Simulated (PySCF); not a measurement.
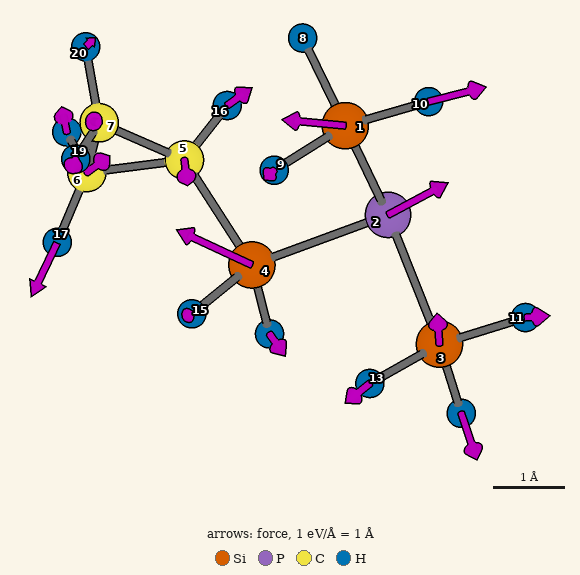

Starting geometry of C₃H₁₃PSi₃ with the computed forces as purple arrows. A ball-and-stick model, seen from a free direction.

The start comes from GFN2-xTB. Its atoms were then displaced at random by about 0.01 Å.

All numbers below come from PBE0-D3(BJ)/def2-SVP geometry optimisation, gas phase in PySCF. 

What follows when this structure is relaxed?

Answer. It isn't relaxed: the largest force vector, on a Si atom, is 1.27 eV/Å. The final displacements have little in common with the starting forces (cosine between the two patterns 0.06). The largest move after the best rigid fit is that of an H atom, 0.57 Å. Largest moves by element: H 0.57 Å, C 0.29 Å, Si 0.28 Å, P 0.19 Å. Some distances before and after: P–Si 2.187 → 2.264 Å, H–Si 1.443 → 1.495 Å, P–Si 2.208 → 2.256 Å, H–Si 1.466 → 1.497 Å. Among the angles between lasting bonds that change: Si–P–Si 101.9° → 96.8°, Si–P–Si 102.4° → 97.6°, Si–P–Si 100.4° → 97.2°. After 8 geometry steps the energy has fallen by 5.20 kcal/mol.

Run time: the PBE0-D3(BJ)/def2-SVP geometry optimisation behind this (20 atoms in its input) took 1.8 min of wall time on one thread of Intel Xeon 6975P-C, with a peak memory of 0.79 GiB. The host was shared, so the time is rough.
